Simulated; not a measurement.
**Cd5HgTe6: geometry relaxation (part 1 of 2)**

System: Cd5HgTe6 (12 atoms in the cell).
Method: DFT PBE, scalar-relativistic, plane waves, PAW, no spin polarisation.

The structure was made by a generator, so it may or may not be a known phase.

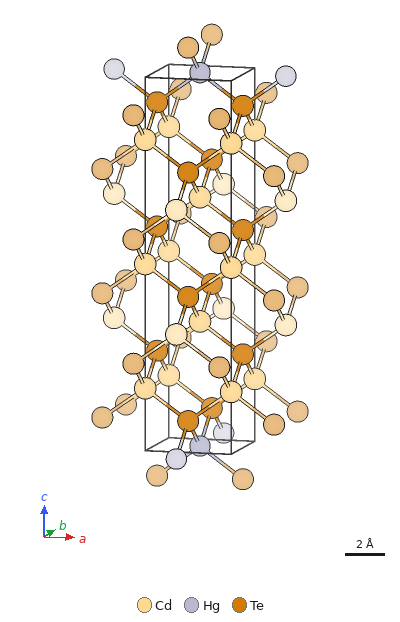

Figure 1. The starting structure (ball-and-stick view of the cell of the calculation, seen at an oblique angle; neighbours outside the cell are drawn fainter). An atom can appear more than once, as a periodic image.

The input
```yaml
crystal:
  lattice:
    - [4.6844189, 0.0, 0.0]
    - [0.0, 4.6844189, 0.0]
    - [0.0, 0.0, 19.8689396]
  atoms:
    - { symbol: Cd, position: [0.0, 0.0, 0.832863] }
    - { symbol: Cd, position: [0.0, 0.0, 0.167137] }
    - { symbol: Cd, position: [0.5, 0.5, 0.333591] }
    - { symbol: Cd, position: [0.0, 0.0, 0.5] }
    - { symbol: Cd, position: [0.5, 0.5, 0.666409] }
    - { symbol: Hg, position: [0.5, 0.5, 0.0] }
    - { symbol: Te, position: [0.5, 0.0, 0.084185] }
    - { symbol: Te, position: [0.0, 0.5, 0.250376] }
    - { symbol: Te, position: [0.5, 0.0, 0.416804] }
    - { symbol: Te, position: [0.0, 0.5, 0.583196] }
    - { symbol: Te, position: [0.5, 0.0, 0.749624] }
    - { symbol: Te, position: [0.0, 0.5, 0.915815] }
basis:
  ecutwfc: 420
kpoints:
  mp_grid: { grid: [8, 8, 2] }
hamiltonian:
  xc: pbe
scf:
  occupations: { method: fixed }
output:
  forces: true
  stress: true
  eigenvalues: true
relax:
  adjacent_minimum: "off"
  f_tol: 0.001
  max_steps: 60
  cell: { stress_tol: 0.01 }
```

Launch command:
```bash
dft run input.yaml --threads 4 --pin off --max-ram 8192MiB --backend cpu --events-out ev --progress --plain --runs-dir out
```

Log
```
Engine: dft, x86_64-unknown-linux-gnu
Pseudopotentials: kind: paw
Pseudopotential: Cd, paw, valence charge 20, recommended cutoff 420 eV (normal), Cd.paw
Pseudopotential: Hg, paw, valence charge 20, recommended cutoff 420 eV (normal), Hg.paw
Pseudopotential: Te, paw, valence charge 16, recommended cutoff 420 eV (normal), Te.paw
Functional definition: PBE
  parameter kappa = 0.804
  parameter beta = 0.06672455060314922
  exchange = pbe_x(kappa = kappa, mu = beta*pi^2/3)
  correlation = pbe_c(beta = beta)
Crystal: 12 atoms, lattice volume = 436.000 Å³
Basis set: ecut = 420 eV, 8523 PW (Γ), exchange–correlation on 64×64×270 points (8 copies of the dense FFT grid, shifted against one another)
Bands: 130, of which v1, the nominal top of the filled ones, is band 108 counted from 1 (107 counted from 0)
Symmetry: 8 space group operations
Space group: P-4m2 (ITA 115), of the structure as read, at distance tolerance 7.6e-5 Å
k-points: 30 of 128
Non-local potential: Cd, projectors of the file, l = 0: 3, l = 1: 2, l = 2: 2, l = 3: 1
Non-local potential: Hg, projectors of the file, l = 0: 3, l = 1: 2, l = 2: 2, l = 3: 1
Non-local potential: Te, projectors of the file, l = 0: 2, l = 1: 2, l = 2: 2, l = 3: 2
PAW form: soft (Blöchl's): semilocal exchange-correlation on the pseudo side does not see the compensation charge
PAW one-centre angular grid: Cd, 590 points (default); XC on 64 Gauss nodes
PAW one-centre angular grid: Hg, 590 points (default); XC on 64 Gauss nodes
PAW one-centre angular grid: Te, 590 points (default); XC on 64 Gauss nodes
Initial density: superposition of atomic densities (neutral atoms: chi_scale 0, normalization atom), corrected by the library's trained network
Initial wavefunctions: pseudopotential atomic-orbital guess
Functional: x = pbe(κ = 0.804, μ = 0.2195149727645171), c = pbe(β = 0.06672455060314922)
SCF iter   1: F=—  HF=-96970.427963 eV  |F-HF|=—  |Δ(HF+E_count)|=         —  Δρ=1.41e-3  dr2=2.44e-2  ethr=1.77e-3  ⟨swp⟩=5.0  Hψ=11675  notcnv=0  defer=565
preconditioner: auto → Resta (q_TF=auto, 2.427 Å⁻¹)  ε∞=3.9  [insulator: Δε(μ)=0.275 eV  Ē_g=10.793 eV  n_scr=102 (ndim 8)  ℏωp=18.5 eV  f_vac=0.208  ε∞_Penn≈3.9]
SCF iter   2: F=—  HF=-96970.425664 eV  |F-HF|=—  |Δ(HF+E_count)|=   2.30e-3  Δρ=7.35e-4  dr2=5.33e-3  ethr=1.13e-5  ⟨swp⟩=2.7  Hψ=6207  notcnv=0  defer=599
SCF iter   3: F=—  HF=-96970.425554 eV  |F-HF|=—  |Δ(HF+E_count)|=   1.10e-4  Δρ=2.48e-4  dr2=4.70e-4  ethr=2.47e-6  ⟨swp⟩=2.0  Hψ=5117  notcnv=0  defer=598
SCF iter   4: F=—  HF=-96970.425738 eV  |F-HF|=—  |Δ(HF+E_count)|=   1.84e-4  Δρ=9.95e-5  dr2=8.62e-5  ethr=2.18e-7  ⟨swp⟩=2.0  Hψ=4955  notcnv=0  defer=586
SCF iter   5: F=—  HF=-96970.425937 eV  |F-HF|=—  |Δ(HF+E_count)|=   1.99e-4  Δρ=3.21e-5  dr2=1.15e-5  ethr=3.99e-8  ⟨swp⟩=2.0  Hψ=5065  notcnv=0  defer=508
SCF iter   6: F=—  HF=-96970.425955 eV  |F-HF|=—  |Δ(HF+E_count)|=   1.78e-5  Δρ=1.69e-5  dr2=2.36e-6  ethr=5.31e-9  ⟨swp⟩=2.0  Hψ=6055  notcnv=0  defer=530
SCF iter   7: F=—  HF=-96970.425956 eV  |F-HF|=—  |Δ(HF+E_count)|=   1.16e-6  Δρ=6.45e-6  dr2=1.77e-7  ethr=1.09e-9  ⟨swp⟩=2.0  Hψ=6055  notcnv=0  defer=537
SCF iter   8: F=-96970.425956 eV  HF=-96970.425956 eV  |F-HF|=5.70e-9  |Δ(HF+E_count)|=   3.47e-7  Δρ=2.21e-6  dr2=2.41e-8  ethr=4.63e-11  ⟨swp⟩=14.0  Hψ=21614  notcnv=0
SCF 1 converged in 8 iterations: F = -96970.425956 eV  dr2 = 2.41e-8
  greatest PAW one-centre occupation: 1.000 electrons in one spin orbital (limit 2), on the Hg atom at site 5 (counted from 0), in its partial waves of l = 0
relax step   1: F+E_penalty+E_count = -96970.42595632 eV  Δ(F+E_penalty+E_count) = +0.000e0 eV  max|allowed force component| = 9.239e-3 eV/Å  Δτ_max = 0.0000 Å  P = -0.007 GPa  Ω = 436.000 Å³  (8 SCF iters, dr2 threshold 1.00e-7 eV, accepted)
Crystal: 12 atoms, lattice volume = 435.864 Å³
Initial density: handed on by an earlier stage of this run
Initial wavefunctions: those handed on with the density
iter 1 solved again at ethr=9.55e-9 eV; its pass at ethr=3.10e-3 eV (dr2=2.06e-5 eV) is discarded
SCF iter   1: F=—  HF=-96970.425939 eV  |F-HF|=—  |Δ(HF+E_count)|=         —  Δρ=6.62e-5  dr2=2.17e-5  ethr=9.55e-9  ⟨swp⟩=3.0  Hψ=15409  notcnv=0  defer=524
preconditioner: auto → Resta (q_TF=auto, 2.427 Å⁻¹)  ε∞=3.9  [insulator: Δε(μ)=0.301 eV  Ē_g=10.771 eV  n_scr=102 (ndim 8)  ℏωp=18.5 eV  f_vac=0.205  ε∞_Penn≈3.9]
SCF iter   2: F=—  HF=-96970.425726 eV  |F-HF|=—  |Δ(HF+E_count)|=   2.13e-4  Δρ=3.10e-5  dr2=3.05e-6  ethr=9.55e-9  ⟨swp⟩=2.0  Hψ=5965  notcnv=0  defer=455
SCF iter   3: F=—  HF=-96970.425987 eV  |F-HF|=—  |Δ(HF+E_count)|=   2.61e-4  Δρ=1.05e-5  dr2=4.15e-7  ethr=1.41e-9  ⟨swp⟩=2.0  Hψ=5965  notcnv=0  defer=455
SCF iter   4: F=—  HF=-96970.425987 eV  |F-HF|=—  |Δ(HF+E_count)|=   7.32e-8  Δρ=1.94e-6  dr2=5.27e-8  ethr=1.92e-10  ⟨swp⟩=2.2  Hψ=5950  notcnv=0  defer=455
SCF iter   5: F=-96970.425987 eV  HF=-96970.425987 eV  |F-HF|=2.44e-9  |Δ(HF+E_count)|=   5.97e-9  Δρ=8.31e-7  dr2=4.99e-9  ethr=2.47e-12  ⟨swp⟩=8.6  Hψ=20552  notcnv=0
SCF 2 converged in 5 iterations: F = -96970.425987 eV  dr2 = 4.99e-9
relax step   2: F+E_penalty+E_count = -96970.42598739 eV  Δ(F+E_penalty+E_count) = -3.107e-5 eV  max|allowed force component| = 1.002e-2 eV/Å  Δτ_max = 0.0028 Å  P = +0.004 GPa  Ω = 435.864 Å³  energy of the carried Pulay correction = +2.830e-5 eV  (5 SCF iters, dr2 threshold 5.34e-9 eV, accepted)
Crystal: 12 atoms, lattice volume = 435.915 Å³
iter 1 solved again at ethr=2.17e-9 eV; its pass at ethr=3.10e-3 eV (dr2=4.68e-6 eV) is discarded
SCF iter   1: F=—  HF=-96970.426176 eV  |F-HF|=—  |Δ(HF+E_count)|=         —  Δρ=3.34e-5  dr2=5.37e-6  ethr=2.17e-9  ⟨swp⟩=3.0  Hψ=15783  notcnv=0  defer=455
SCF iter   2: F=—  HF=-96970.425996 eV  |F-HF|=—  |Δ(HF+E_count)|=   1.80e-4  Δρ=1.58e-5  dr2=7.67e-7  ethr=2.17e-9  ⟨swp⟩=2.0  Hψ=5965  notcnv=0  defer=455
SCF iter   3: F=—  HF=-96970.425996 eV  |F-HF|=—  |Δ(HF+E_count)|=   6.46e-8  Δρ=5.17e-6  dr2=9.57e-8  ethr=3.55e-10  ⟨swp⟩=2.0  Hψ=5965  notcnv=0  defer=455
SCF iter   4: F=—  HF=-96970.425996 eV  |F-HF|=—  |Δ(HF+E_count)|=   1.34e-8  Δρ=9.24e-7  dr2=1.18e-8  ethr=4.43e-11  ⟨swp⟩=2.0  Hψ=5963  notcnv=0  defer=455
SCF iter   5: F=-96970.425996 eV  HF=-96970.425996 eV  |F-HF|=4.22e-10  |Δ(HF+E_count)|=  8.44e-10  Δρ=3.90e-7  dr2=1.12e-9  ethr=2.90e-12  ⟨swp⟩=8.8  Hψ=17648  notcnv=0
SCF 3 converged in 5 iterations: F = -96970.425996 eV  dr2 = 1.12e-9
relax step   3: F+E_penalty+E_count = -96970.42599619 eV  Δ(F+E_penalty+E_count) = -8.806e-6 eV  max|allowed force component| = 2.944e-4 eV/Å  Δτ_max = 0.0015 Å  P = +0.000 GPa  Ω = 435.915 Å³  energy of the carried Pulay correction = +1.768e-5 eV  (5 SCF iters, dr2 threshold 6.27e-9 eV, accepted)
Initial wavefunctions: pseudopotential atomic-orbital guess (no wavefunctions were taken with the density)
iter 1 solved again at ethr=1.12e-7 eV; its pass at ethr=3.10e-3 eV (dr2=2.42e-4 eV) is discarded
SCF iter   1: F=—  HF=-96970.425911 eV  |F-HF|=—  |Δ(HF+E_count)|=         —  Δρ=9.37e-7  dr2=2.19e-9  ethr=1.12e-7  ⟨swp⟩=4.0  Hψ=22440  notcnv=0  defer=596
eigensolver tolerance schedule: the retry pair's looser diagonalisation over-reported the residual by 110783.23 of it (diagonalisation noise at an unbounded share of the residual, at the tolerance the schedule requests for it); recorded, not acted on — ethr = c·dr2/N_el stays at c = 1.0e-1
preconditioner: auto → Resta (q_TF=auto, 2.427 Å⁻¹)  ε∞=3.9  [insulator: Δε(μ)=0.301 eV  Ē_g=10.781 eV  n_scr=102 (ndim 8)  ℏωp=18.5 eV  f_vac=0.205  ε∞_Penn≈3.9]
SCF iter   2: F=—  HF=-96970.425982 eV  |F-HF|=—  |Δ(HF+E_count)|=   7.05e-5  Δρ=4.78e-7  dr2=6.35e-10  ethr=1.01e-12  ⟨swp⟩=3.9  Hψ=10682  notcnv=0  defer=592
SCF iter   3: F=—  HF=-96970.425982 eV  |F-HF|=—  |Δ(HF+E_count)|=  2.91e-10  Δρ=2.63e-7  dr2=2.34e-10  ethr=1.00e-12  ⟨swp⟩=1.0  Hψ=3445  notcnv=0  defer=592
SCF iter   4: F=—  HF=-96970.425982 eV  |F-HF|=—  |Δ(HF+E_count)|=  3.49e-10  Δρ=6.07e-8  dr2=2.17e-11  ethr=1.00e-12  ⟨swp⟩=1.8  Hψ=3517  notcnv=0  defer=592
SCF iter   5: F=—  HF=-96970.425982 eV  |F-HF|=—  |Δ(HF+E_count)|=  2.91e-11  Δρ=5.50e-8  dr2=6.07e-12  ethr=1.00e-12  ⟨swp⟩=15.3  Hψ=24465  notcnv=0
SCF iter   6: F=-96970.425982 eV  HF=-96970.425982 eV  |F-HF|=0.00e0  |Δ(HF+E_count)|=  2.91e-11  Δρ=1.89e-8  dr2=1.58e-12  ethr=1.00e-12  ⟨swp⟩=5.0  Hψ=14160  notcnv=0
SCF 4 converged in 6 iterations: F = -96970.425982 eV  dr2 = 1.58e-12
relax step   4: F+E_penalty+E_count = -96970.42598171 eV  Δ(F+E_penalty+E_count) = +1.448e-5 eV  max|allowed force component| = 3.001e-4 eV/Å  Δτ_max = 0.0000 Å  P = +0.000 GPa  Ω = 435.915 Å³  stress off target by 1.81e-3 GPa  SCF on the basis re-selected at this cell (its energy is not comparable with the rows above)  (6 SCF iters)
```

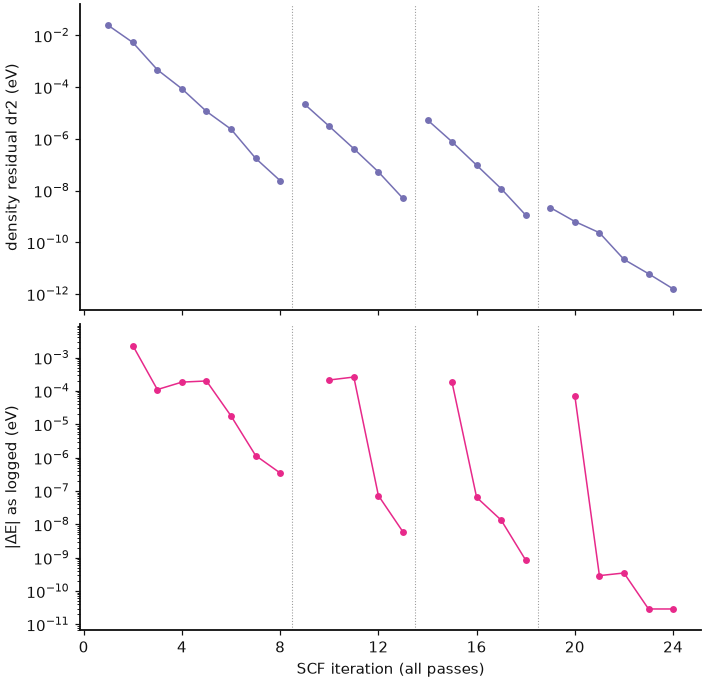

Figure 2. Convergence of the self-consistent field: density residual dr2 and size of the energy change against the SCF iteration. The dotted lines part the SCF passes of the relaxation: geometry steps, rejected trials and re-solves on a re-selected basis. The passes take 8, 5, 5 and 6 iterations.

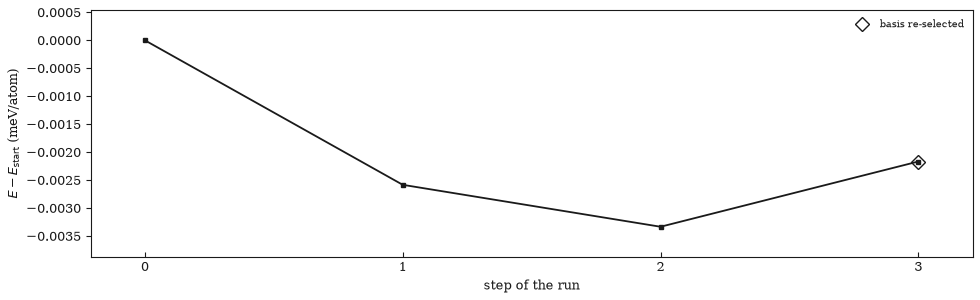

Figure 3. Progress of the relaxation, step by step (the first geometry is step 0 here and step 1 in the log). Over 2 geometry steps the energy falls by next to nothing (0.0 meV per atom). The largest force component goes from 0.0092 to 0.0003 eV/Å. The pressure goes from −0.01 to 0.00 GPa. No atom moves by more than 0.005 Å relative to the cell. The space group stays P-4m2 (No. 115). A last SCF at the same geometry on a re-selected plane-wave basis shifts the energy by +0.0 meV per atom.

```
basis re-selected at this cell: Δ(F+E_penalty+E_count) = +1.448e-5 eV, ΔP = +0.000 GPa vs the last step (what re-selecting the basis moved, of the pressure what is left beyond the Pulay correction that the steps carried, after the strain that the cell walked since its last selection, with what the two solves' SCF thresholds leave and, on support functions, any second-order correction that the steps lacked; it is no measure of the basis error at this ecutwfc). This SCF's stress stands 1.81e-3 GPa from its target on what of the cell is left free (relax.cell.stress_tol is 1.00e-2 GPa) and its largest allowed force component is 3.00e-4 eV/Å (relax.f_tol is 1.00e-3 eV/Å): within both
SCF converged after 6 iterations
Free energy (F): -96970.425982 eV
Harris-Foulkes:  -96970.425982 eV  (|F-HF|=0.00e0)
Internal energy: -96970.425982 eV  (E = F + TS)
E sigma→0 (E₀):  -96970.425982 eV
Fermi energy:    6.755941 eV
--- Per-component energies (eV) ---
  E_band       = -4882.524073
  E_kinetic    = 4205.476819
  E_local      = -32767.482379  (includes V_loc(G=0)·N_el)
  E_nonlocal   = -1621.386681
  E_hartree    = 16358.211801
  E_xc         = -1846.127980
  E_vxc        = -1990.160382  (∫ρ·V_xc dr)
  E_paw        = -58336.902380  (= ΣΔE_a)
  E_vpaw       = -5425.394980  (= ΣTr[D̂ρ^β])
  E_aug_tail   = -0.000135  (compensation charges beyond the density's cutoff)
  E_ewald      = -22962.215048
  E_smearing   = -0.000000  (= −TS)
  E_closure    = 0.000000  (closes the sum)
  Σ components = -96970.425982   (vs F -96970.425982, Δ=0.00e0)
--- Forces (eV/Å), atoms counted from 1 ---
  atom   1  Cd     0.00000000    -0.00000000     0.00010327
  atom   2  Cd     0.00000000    -0.00000000    -0.00010327
  atom   3  Cd     0.00000000    -0.00000000     0.00000425
  atom   4  Cd     0.00000000    -0.00000000    -0.00000000
  atom   5  Cd     0.00000000    -0.00000000    -0.00000425
  atom   6  Hg     0.00000000    -0.00000000    -0.00000000
  atom   7  Te    -0.00000000     0.00000000     0.00030007
  atom   8  Te    -0.00000000     0.00000000    -0.00010707
  atom   9  Te    -0.00000000     0.00000000     0.00002388
  atom  10  Te    -0.00000000     0.00000000    -0.00002388
  atom  11  Te    -0.00000000     0.00000000     0.00010707
  atom  12  Te    -0.00000000     0.00000000    -0.00030007
  max |Σ_I F_I| component: 5.34e-16 eV/Å
--- Stress (GPa, compression-positive) ---
        0.000975       0.000000       0.000000
        0.000000       0.000975      -0.000000
        0.000000      -0.000000      -0.001815
  P = ⅓ Tr σ = 0.0000 GPa (0.000 kbar)
--- Band table (eV; the first three rows and the last of 30) ---
```

Cost: the PBE cell relaxation behind this (12 atoms in its input) took 2.7 min of wall time on 4 threads of Intel Xeon Platinum 8259CL (Skylake/Cascade Lake), with a peak memory of 2.1 GiB. The host was shared, and the program was a development build.
